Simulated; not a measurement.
## ScI3 monolayer in a perpendicular field

Aim: how the ScI3 monolayer screens a field along its normal, and what the field does to its bands. A positive field points along +c.

Method: plane-wave DFT, PBE-D3(BJ), built-in PAW, in the first sound run; inputs show where later runs differ.

## 1. Set-up

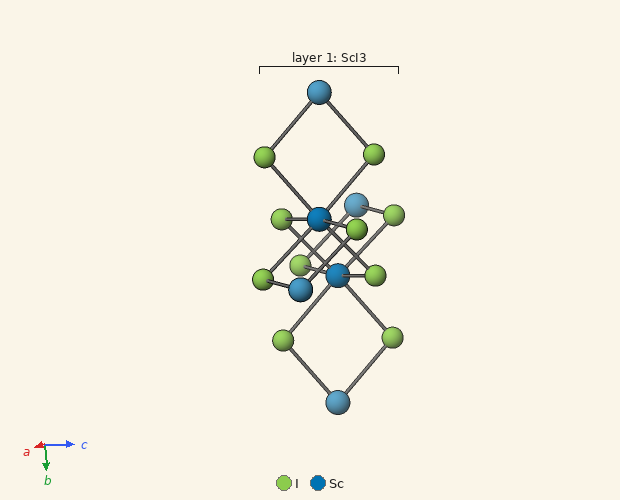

The starting structure, seen from the side, with the c axis across the page (iodine green, scandium blue). Some periodic images of atoms are drawn too.

The cell holds 8 atoms: 6 I and 2 Sc. Cell: a = 7.628 Å, b = 7.628 Å, c = 37.978 Å, α = 90.0°, β = 90.0°, γ = 120.0°. Vacuum lies along c.

## 2. Relaxing the slab

The starting cell is a guess, so the in-plane lattice and the atoms are relaxed first, with the slab cut off from its images along the normal.

Contents of input.yaml:

```yaml
crystal:
  lattice:
    - [7.6275, 0.0, 0.0]
    - [-3.81375, 6.6056087674, 0.0]
    - [0.0, 0.0, 37.9781399995]
  atoms:
    - { symbol: I, position: [0.64, 0.0, 0.4542086579] }
    - { symbol: I, position: [0.0, 0.64, 0.4542086579] }
    - { symbol: I, position: [0.36, 0.36, 0.4542086579] }
    - { symbol: Sc, position: [0.3333333333, 0.6666666667, 0.5] }
    - { symbol: Sc, position: [0.6666666667, 0.3333333333, 0.5] }
    - { symbol: I, position: [0.36, 0.0, 0.5457913421] }
    - { symbol: I, position: [0.0, 0.36, 0.5457913421] }
    - { symbol: I, position: [0.64, 0.64, 0.5457913421] }
  periodic: [true, true, false]
kpoints:
  mp_grid: { grid: [6, 6, 1] }
hamiltonian:
  xc: pbe
  dispersion: d3bj
scf:
  occupations: { method: fermi_dirac, width: 0.05 }
  convergence: { dr2_threshold: 1.0e-09 }
relax:
  f_tol: 0.004
  max_steps: 90
  cell: {}
output:
  write_potential: true
  write_density: true
  volumetric_format: npy
```

On the command line:

```
> dft run input.yaml --threads 8 --pin off --max-ram 12288MiB --backend cpu --events-out ev --progress --plain --runs-dir out
```

Numbers of over 12 decimals in the logs are rounded to 6 here.

What it wrote:

```text
Warning: relax.cell: scf.convergence.dr2_threshold = 1e-9 eV is looser than the 4.40382508081e-10 eV advised for a relaxation that steers and ends on the stress (1e-10 eV for each atom of the cell: 8, times the square of relax.cell.stress_2d_tol = 0.05 N/m over 13.5 Å (the atoms' height at the walk's start and 5 Å past either face), 3.710e-2 GPa, over a crystal's default 0.05). What an SCF threshold leaves in a stress goes as its square root, and in the free energy as the threshold itself, and one threshold admits the most on a small cell: [figures from the program's tests cut] Set scf.convergence.dr2_threshold to 4.40382508081e-10 eV or tighter. [rest of the remark cut]
Engine: dft, aarch64-unknown-linux-gnu
Pseudopotentials: kind: paw
Pseudopotential: I, paw, valence charge 17, recommended cutoff 420 eV (normal), I.paw
Pseudopotential: Sc, paw, valence charge 11, recommended cutoff 420 eV (normal), Sc.paw
Functional definition: PBE
  parameter kappa = 0.804
  parameter beta = 0.066725
  exchange = pbe_x(kappa = kappa, mu = beta*pi^2/3)
  correlation = pbe_c(beta = beta)
Crystal: 8 atoms, lattice volume = 1913.501 Å³
Basis set: ecut = 420 eV, 37369 PW (Γ), exchange–correlation on 108×108×512 points (8 copies of the dense FFT grid, shifted against one another)
Bands: 75, of which v1, the nominal top of the filled ones, is band 62 counted from 1 (61 counted from 0)
Symmetry: 12 space group operations
Space group: P-31m (ITA 162), of the structure as read, at distance tolerance 1.2e-4 Å
k-points: 7 of 36
Non-local potential: I, projectors of the file, l = 0: 2, l = 1: 2, l = 2: 2, l = 3: 2
Non-local potential: Sc, projectors of the file, l = 0: 3, l = 1: 2, l = 2: 3, l = 3: 1
PAW form: soft (Blöchl's): semilocal exchange-correlation on the pseudo side does not see the compensation charge
PAW one-centre angular grid: I, 590 points (default); XC on 64 Gauss nodes
PAW one-centre angular grid: Sc, 590 points (default); XC on 64 Gauss nodes
Initial density: superposition of atomic densities (neutral atoms: chi_scale 0, normalization atom), corrected by the library's trained network
Initial wavefunctions: pseudopotential atomic-orbital guess
Functional: x = pbe(κ = 0.804, μ = 0.219515), c = pbe(β = 0.066725)
SCF iter   1: F=—  HF=-49360.503588 eV  |F-HF|=—  |Δ(HF+E_count)|=         —  Δρ=5.82e-4  dr2=1.44e-2  ethr=1.77e-3  ⟨swp⟩=14.0  Hψ=2761  notcnv=0
preconditioner: auto → Resta (q_TF=auto, 1.729 Å⁻¹)  ε∞=1.7  [insulator: Δε(μ)=2.123 eV  Ē_g=7.111 eV  σ=0.050 eV  W_gap=1.00  n_scr=164 (ndim 8)  ℏωp=5.9 eV  f_vac=0.803  D(μ)=0.00/eV (n_scr^D=0)  ε∞_Penn≈1.7  vacuum switching on, ρ_ref=3.7e-3 e/Å³]
SCF iter   2: F=—  HF=-49360.497079 eV  |F-HF|=—  |Δ(HF+E_count)|=   6.51e-3  Δρ=4.92e-4  dr2=1.23e-2  ethr=1.16e-5  ⟨swp⟩=4.0  Hψ=1379  notcnv=0  defer=21
SCF iter   3: F=—  HF=-49360.495505 eV  |F-HF|=—  |Δ(HF+E_count)|=   1.57e-3  Δρ=1.69e-4  dr2=5.65e-4  ethr=9.95e-6  ⟨swp⟩=2.0  Hψ=700  notcnv=0  defer=21
SCF iter   4: F=—  HF=-49360.496835 eV  |F-HF|=—  |Δ(HF+E_count)|=   1.33e-3  Δρ=5.30e-5  dr2=5.59e-5  ethr=4.56e-7  ⟨swp⟩=3.1  Hψ=831  notcnv=0  defer=21
SCF iter   5: F=—  HF=-49360.497003 eV  |F-HF|=—  |Δ(HF+E_count)|=   1.68e-4  Δρ=1.33e-5  dr2=5.08e-6  ethr=4.51e-8  ⟨swp⟩=2.0  Hψ=708  notcnv=0  defer=21
SCF iter   6: F=—  HF=-49360.497054 eV  |F-HF|=—  |Δ(HF+E_count)|=   5.05e-5  Δρ=2.62e-6  dr2=1.67e-7  ethr=4.10e-9  ⟨swp⟩=4.0  Hψ=1227  notcnv=0  defer=21
SCF iter   7: F=—  HF=-49360.497054 eV  |F-HF|=—  |Δ(HF+E_count)|=   5.31e-7  Δρ=9.58e-7  dr2=3.64e-8  ethr=1.34e-10  ⟨swp⟩=3.1  Hψ=1061  notcnv=0  defer=21
SCF iter   8: F=—  HF=-49360.497055 eV  |F-HF|=—  |Δ(HF+E_count)|=   1.59e-7  Δρ=3.11e-7  dr2=2.42e-9  ethr=2.93e-11  ⟨swp⟩=3.3  Hψ=1095  notcnv=0  defer=21
SCF iter   9: F=-49360.497055 eV  HF=-49360.497055 eV  |F-HF|=1.78e-9  |Δ(HF+E_count)|=   2.70e-8  Δρ=8.92e-8  dr2=4.63e-10  ethr=1.00e-12  ⟨swp⟩=10.1  Hψ=3042  notcnv=0
SCF 1 converged in 9 iterations: F = -49360.497055 eV  dr2 = 4.63e-10
  greatest PAW one-centre occupation: 0.999 electrons in one spin orbital (limit 2), on the I atom at site 7 (counted from 0), in its partial waves of l = 2
relax step   1: F+E_penalty+E_count = -49360.49705454 eV  Δ(F+E_penalty+E_count) = +0.000e0 eV  max|allowed force component| = 5.544e-1 eV/Å  Δτ_max = 0.0000 Å  P = -2.345 N/m  Ω = 1913.501 Å³  fix = [c, alpha, beta]  reactions: c -0.000 N/m  (9 SCF iters, accepted)
Crystal: 8 atoms, lattice volume = 1849.779 Å³
Basis set: ecut = 420 eV, 36283 PW (Γ), exchange–correlation on 108×108×512 points (8 copies of the dense FFT grid, shifted against one another)
Initial density: handed on by an earlier stage of this run
Initial wavefunctions: those handed on with the density
iter 1 solved again at ethr=5.74e-4 eV; its pass at ethr=3.10e-3 eV (dr2=7.12e-1 eV) is discarded
SCF iter   1: F=—  HF=-49360.948995 eV  |F-HF|=—  |Δ(HF+E_count)|=         —  Δρ=3.66e-3  dr2=7.24e-1  ethr=5.74e-4  ⟨swp⟩=2.6  Hψ=3276  notcnv=0
preconditioner: auto → Resta (q_TF=auto, 1.739 Å⁻¹)  ε∞=1.7  [insulator: Δε(μ)=2.061 eV  Ē_g=7.400 eV  σ=0.050 eV  W_gap=1.00  n_scr=152 (ndim 8)  ℏωp=6.0 eV  f_vac=0.809  D(μ)=0.00/eV (n_scr^D=0)  ε∞_Penn≈1.7  vacuum switching on, ρ_ref=4.0e-3 e/Å³]
SCF iter   2: F=—  HF=-49360.960045 eV  |F-HF|=—  |Δ(HF+E_count)|=   1.10e-2  Δρ=3.60e-3  dr2=6.51e-1  ethr=5.74e-4  ⟨swp⟩=5.4  Hψ=1253  notcnv=0  defer=3
SCF iter   3: F=—  HF=-49360.831937 eV  |F-HF|=—  |Δ(HF+E_count)|=   1.28e-1  Δρ=8.35e-4  dr2=8.24e-3  ethr=5.25e-4  ⟨swp⟩=4.1  Hψ=800  notcnv=0  defer=31
SCF iter   4: F=—  HF=-49360.833833 eV  |F-HF|=—  |Δ(HF+E_count)|=   1.90e-3  Δρ=4.51e-4  dr2=1.07e-2  ethr=6.65e-6  ⟨swp⟩=3.0  Hψ=1151  notcnv=0  defer=33
SCF iter   5: F=—  HF=-49360.832136 eV  |F-HF|=—  |Δ(HF+E_count)|=   1.70e-3  Δρ=9.87e-5  dr2=4.57e-4  ethr=6.65e-6  ⟨swp⟩=2.6  Hψ=795  notcnv=0  defer=33
SCF iter   6: F=—  HF=-49360.832061 eV  |F-HF|=—  |Δ(HF+E_count)|=   7.48e-5  Δρ=2.74e-5  dr2=2.33e-5  ethr=3.69e-7  ⟨swp⟩=3.1  Hψ=815  notcnv=0  defer=33
SCF iter   7: F=—  HF=-49360.832058 eV  |F-HF|=—  |Δ(HF+E_count)|=   2.99e-6  Δρ=7.70e-6  dr2=2.51e-6  ethr=1.88e-8  ⟨swp⟩=3.1  Hψ=763  notcnv=0  defer=33
SCF iter   8: F=—  HF=-49360.832123 eV  |F-HF|=—  |Δ(HF+E_count)|=   6.46e-5  Δρ=9.78e-7  dr2=2.95e-8  ethr=2.02e-9  ⟨swp⟩=2.0  Hψ=689  notcnv=0  defer=33
SCF iter   9: F=—  HF=-49360.832123 eV  |F-HF|=—  |Δ(HF+E_count)|=   1.59e-8  Δρ=2.34e-7  dr2=1.31e-9  ethr=2.38e-11  ⟨swp⟩=3.0  Hψ=1037  notcnv=0  defer=33
[...]
SCF iter   7: F=—  HF=-49360.947829 eV  |F-HF|=—  |Δ(HF+E_count)|=   4.28e-5  Δρ=1.34e-6  dr2=2.38e-8  ethr=4.25e-10  ⟨swp⟩=3.4  Hψ=1052  notcnv=0
SCF iter   8: F=—  HF=-49360.947829 eV  |F-HF|=—  |Δ(HF+E_count)|=   5.45e-8  Δρ=3.19e-7  dr2=1.63e-9  ethr=1.92e-11  ⟨swp⟩=3.4  Hψ=1079  notcnv=0
SCF iter   9: F=-49360.947829 eV  HF=-49360.947829 eV  |F-HF|=5.97e-10  |Δ(HF+E_count)|=   7.45e-9  Δρ=5.52e-8  dr2=1.38e-10  ethr=1.00e-12  ⟨swp⟩=10.1  Hψ=3084  notcnv=0
SCF 3 converged in 9 iterations: F = -49360.947829 eV  dr2 = 1.38e-10
  greatest PAW one-centre occupation: 0.999 electrons in one spin orbital (limit 2), on the I atom at site 6 (counted from 0), in its partial waves of l = 2
relax step   3: F+E_penalty+E_count = -49360.94782859 eV  Δ(F+E_penalty+E_count) = -1.157e-1 eV  max|allowed force component| = 5.324e-2 eV/Å  Δτ_max = 0.0577 Å  P = -0.555 N/m  Ω = 1787.406 Å³  energy of the carried Pulay correction = +2.109e-3 eV  fix = [c, alpha, beta]  reactions: c -0.000 N/m  (9 SCF iters, accepted)
[...]
relax step   4: F+E_penalty+E_count = -49361.01940793 eV  Δ(F+E_penalty+E_count) = -7.158e-2 eV  max|allowed force component| = 2.871e-2 eV/Å  Δτ_max = 0.0932 Å  P = +0.136 N/m  Ω = 1670.582 Å³  energy of the carried Pulay correction = +4.196e-3 eV  fix = [c, alpha, beta]  reactions: c +0.000 N/m  (9 SCF iters, accepted)
[...]
relax step   5: F+E_penalty+E_count = -49361.02076148 eV  Δ(F+E_penalty+E_count) = -1.354e-3 eV  max|allowed force component| = 1.270e-2 eV/Å  Δτ_max = 0.0177 Å  P = -0.036 N/m  Ω = 1679.635 Å³  energy of the carried Pulay correction = +4.030e-3 eV  fix = [c, alpha, beta]  reactions: c -0.000 N/m  (7 SCF iters, accepted)
[...]
relax step   6: F+E_penalty+E_count = -49361.02096291 eV  Δ(F+E_penalty+E_count) = -2.014e-4 eV  max|allowed force component| = 2.111e-4 eV/Å  Δτ_max = 0.0060 Å  P = -0.004 N/m  Ω = 1679.463 Å³  energy of the carried Pulay correction = +4.033e-3 eV  fix = [c, alpha, beta]  reactions: c -0.000 N/m  (7 SCF iters, accepted)
Basis set: ecut = 420 eV, 32737 PW (Γ), exchange–correlation on 96×96×512 points (8 copies of the dense FFT grid, shifted against one another)
Initial wavefunctions: pseudopotential atomic-orbital guess (no wavefunctions were taken with the density)
iter 1 solved again at ethr=3.77e-7 eV; its pass at ethr=3.10e-3 eV (dr2=4.68e-4 eV) is discarded
SCF iter   1: F=—  HF=-49361.016874 eV  |F-HF|=—  |Δ(HF+E_count)|=         —  Δρ=4.54e-5  dr2=4.77e-6  ethr=3.77e-7  ⟨swp⟩=6.6  Hψ=4839  notcnv=0
preconditioner: auto → Resta (q_TF=auto, 1.767 Å⁻¹)  ε∞=1.7  [insulator: Δε(μ)=2.043 eV  Ē_g=7.685 eV  σ=0.050 eV  W_gap=1.00  n_scr=140 (ndim 8)  ℏωp=6.3 eV  f_vac=0.803  D(μ)=0.00/eV (n_scr^D=0)  ε∞_Penn≈1.7  vacuum switching on, ρ_ref=4.3e-3 e/Å³]
SCF iter   2: F=—  HF=-49361.017168 eV  |F-HF|=—  |Δ(HF+E_count)|=   2.94e-4  Δρ=2.21e-5  dr2=1.18e-6  ethr=3.85e-9  ⟨swp⟩=2.4  Hψ=1016  notcnv=0
SCF iter   3: F=—  HF=-49361.017170 eV  |F-HF|=—  |Δ(HF+E_count)|=   2.18e-6  Δρ=5.37e-6  dr2=1.03e-6  ethr=9.51e-10  ⟨swp⟩=3.9  Hψ=1220  notcnv=0
SCF iter   4: F=—  HF=-49361.017170 eV  |F-HF|=—  |Δ(HF+E_count)|=   1.27e-7  Δρ=2.44e-6  dr2=9.13e-8  ethr=8.33e-10  ⟨swp⟩=2.0  Hψ=662  notcnv=0
SCF iter   5: F=—  HF=-49361.017170 eV  |F-HF|=—  |Δ(HF+E_count)|=   1.28e-8  Δρ=6.12e-7  dr2=3.17e-9  ethr=7.37e-11  ⟨swp⟩=2.7  Hψ=720  notcnv=0
SCF iter   6: F=-49361.017170 eV  HF=-49361.017170 eV  |F-HF|=7.79e-10  |Δ(HF+E_count)|=   2.76e-9  Δρ=8.37e-8  dr2=2.61e-10  ethr=1.00e-12  ⟨swp⟩=17.9  Hψ=4012  notcnv=0
SCF 7 converged in 6 iterations: F = -49361.017170 eV  dr2 = 2.61e-10
relax step   7: F+E_penalty+E_count = -49361.01716996 eV  Δ(F+E_penalty+E_count) = +3.793e-3 eV  max|allowed force component| = 1.408e-4 eV/Å  Δτ_max = 0.0000 Å  P = -0.007 N/m  Ω = 1679.463 Å³  fix = [c, alpha, beta]  reactions: c -0.000 N/m  stress off target by 7.40e-3 N/m on what of the cell is left free  SCF on the basis re-selected at this cell (its energy is not comparable with the rows above)  (6 SCF iters)
basis re-selected at this cell: Δ(F+E_penalty+E_count) = +3.793e-3 eV, ΔP = -0.004 N/m vs the last step (what re-selecting the basis moved, of the pressure what is left beyond the Pulay correction that the steps carried, after the strain that the cell walked since its last selection, with what the two solves' SCF thresholds leave and, on support functions, any second-order correction that the steps lacked; it is no measure of the basis error at this ecutwfc). The dense FFT grid was sized anew with the basis: this SCF ran on 48×48×256 points, the steps before it on 54×54×256, so part of this shift can come from that change (see relax.cell in the input reference). [rest of the remark cut]
SCF converged after 6 iterations
Free energy (F): -49361.017170 eV
Harris-Foulkes:  -49361.017170 eV  (|F-HF|=7.79e-10)
Internal energy: -49361.017170 eV  (E = F + TS)
E sigma→0 (E₀):  -49361.017170 eV
Fermi energy:    -5.143208 eV
--- Per-component energies (eV) ---
  E_band       = -4117.452976
  E_kinetic    = 1653.025764
  E_local      = -254736.018969  (includes V_loc(G=0)·N_el)
  E_nonlocal   = -382.288209
  E_hartree    = 126554.431961
  E_xc         = -977.188432
  E_vxc        = -1029.915056  (∫ρ·V_xc dr)
  E_paw        = -30808.123882  (= ΣΔE_a)
  E_vpaw       = -2731.123633  (= ΣTr[D̂ρ^β])
  E_aug_tail   = -0.000060  (compensation charges beyond the density's cutoff)
  E_ewald      = 109336.995990
  E_disp       = -1.851332  (pairwise vdW)
  E_smearing   = -0.000000  (= −TS)
  E_closure    = 0.000000  (closes the sum)
  Σ components = -49361.017170   (vs F -49361.017170, Δ=0.00e0)
--- Forces (eV/Å), atoms counted from 1 ---
  atom   1  I     -0.00014078    -0.00000000     0.00014044
  atom   2  I      0.00007039    -0.00012192     0.00014044
  atom   3  I      0.00007039     0.00012192     0.00014044
  atom   4  Sc     0.00000000    -0.00000000    -0.00000000
  atom   5  Sc    -0.00000000     0.00000000     0.00000000
  atom   6  I      0.00014078    -0.00000000    -0.00014044
  atom   7  I     -0.00007039     0.00012192    -0.00014044
  atom   8  I     -0.00007039    -0.00012192    -0.00014044
  max |Σ_I F_I| component: 8.27e-19 eV/Å
--- 2D stress c σ (N/m, compression-positive) ---
       -0.007398      -0.000000       0.000000
       -0.000000      -0.007398      -0.000000
        0.000000      -0.000000      -0.000000
  P = ½ c Tr σ = -0.0074 N/m
--- Band table (eV; the first three rows and the last of 7) ---
  k-point 0: bands = [... 58 lower, -6.5571, -6.5571, -6.1265, -6.1265, -3.8070, -3.8070, -3.7766, -3.7314, ... 9 higher]
  k-point 1: bands = [... 58 lower, -6.6188, -6.5801, -6.4819, -6.2180, -3.8841, -3.7961, -3.7655, -3.5939, ... 9 higher]
  k-point 2: bands = [... 58 lower, -6.9377, -6.6695, -6.5950, -6.3511, -3.9790, -3.9453, -3.7029, -3.5560, ... 9 higher]
  k-point 6: bands = [... 58 lower, -6.8002, -6.8002, -6.5289, -6.5289, -4.0404, -4.0404, -3.8916, -3.5639, ... 9 higher]
  ° read free of the cell's end (the report's vacuum.weakly_bound_levels)
--- Relaxed structure (6 steps of the walk, 6 accepted, 1 SCFs on fresh bases) ---
  F+E_penalty+E_count = -49361.01716996 eV   max|allowed force component| = 1.408e-4 eV/Å   (the final SCF, on the basis selected at the relaxed cell)
  cell:  # Å, volume = 1679.4631 Å³
    - [7.145836, 0.0, 0]
    - [-3.572918, 6.188476, 0]
    - [0, 0, 37.9781399995]
  atoms:
    - { symbol: I, position: [0.654900, 2.6261371768526566e-19, 0.455832] }
    - { symbol: I, position: [-5.551115123125783e-17, 0.654900, 0.455832] }
    - { symbol: I, position: [0.345100, 0.345100, 0.455832] }
    - { symbol: Sc, position: [0.333333, 0.666667, 0.500000] }
    - { symbol: Sc, position: [0.666667, 0.333333, 0.500000] }
    - { symbol: I, position: [0.345100, 2.626137176852648e-19, 0.544168] }
    - { symbol: I, position: [2.7755575615628914e-17, 0.345100, 0.544168] }
    - { symbol: I, position: [0.654900, 0.654900, 0.544168] }
```

Wall time 42 s (8 threads of Arm Neoverse V2, shared host); peak memory 4.6 GiB.

The steps of the relaxation:

```
step  energy less that of the first step (eV)  largest force component (eV/Å)  volume (Å³)
   1                                   0.0000                          0.5544      1913.50
   2                                  -0.3351                          0.2172      1849.78
   3                                  -0.4508                          0.0532      1787.41
   4                                  -0.5224                          0.0287      1670.58
   5                                  -0.5237                          0.0127      1679.63
   6                                  -0.5239                          0.0002      1679.46
  7*                                  -0.5201                          0.0001      1679.46
```

Relaxation steps marked * repeat the geometry before them on a plane-wave basis chosen anew for their cell, so energy and pressure can jump there.

Forces are held to the 12 operations that the run works with; a distortion that breaks them can't arise in this run.

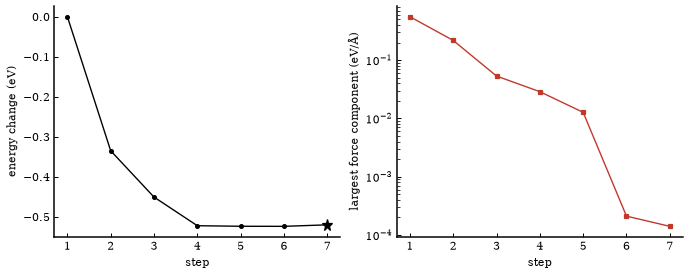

Energy and largest force along the relaxation. Stars mark steps on a basis chosen anew.

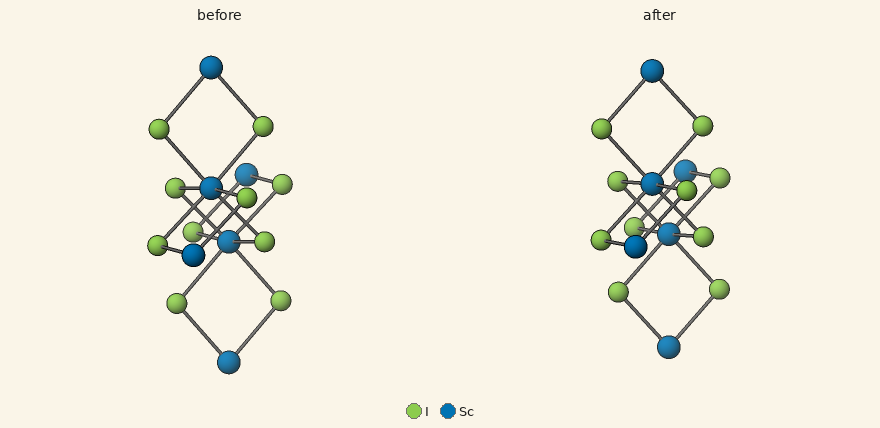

Before and after, at one scale.

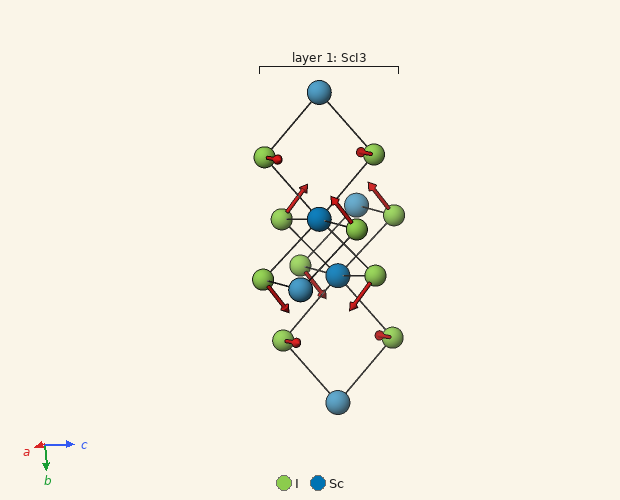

Displacements in the relaxation, exaggerated, measured against the changing cell; the longest in the cell stands for 0.12 Å. Some periodic images of atoms are drawn too.

```
cell as run  before  after  change
      a (Å)   7.628  7.146  -6.3 %
      b (Å)   7.628  7.146  -6.3 %
```

The atoms that moved most (Å, along periodic axes as changes of fractional coordinates times the final cell, across vacuum about the mean position):

```
atom      dx      dy      dz  length
  I8   0.053   0.092  -0.062   0.123
  I6  -0.106   0.000  -0.062   0.123
  I1   0.106   0.000   0.062   0.123
  I7   0.053  -0.092  -0.062   0.123
  I2  -0.053   0.092   0.062   0.123
  I3  -0.053  -0.092   0.062   0.123
```

Numbers from this step:

- gap on the k-mesh: 2.043 eV

The lattice constant a goes from 7.628 to 7.146 Å.

(Continued in part 2 of 4.)

[Logs are printed without paths, hosts, clocks, repeated set-up lines and the standing remarks that a program may print on its own settings, such as how far it seeks lower states.]

[Hosts, paths, dates, database ids (printed as entryN), source tags and the programs' standing remarks are cut or masked in the printed files.]

[Maps of the electrostatic potential energy from the program leave out the sawtooth potential of an applied field or a dipole correction, so their vacuum need not be flat; planar profiles and work functions include it.]
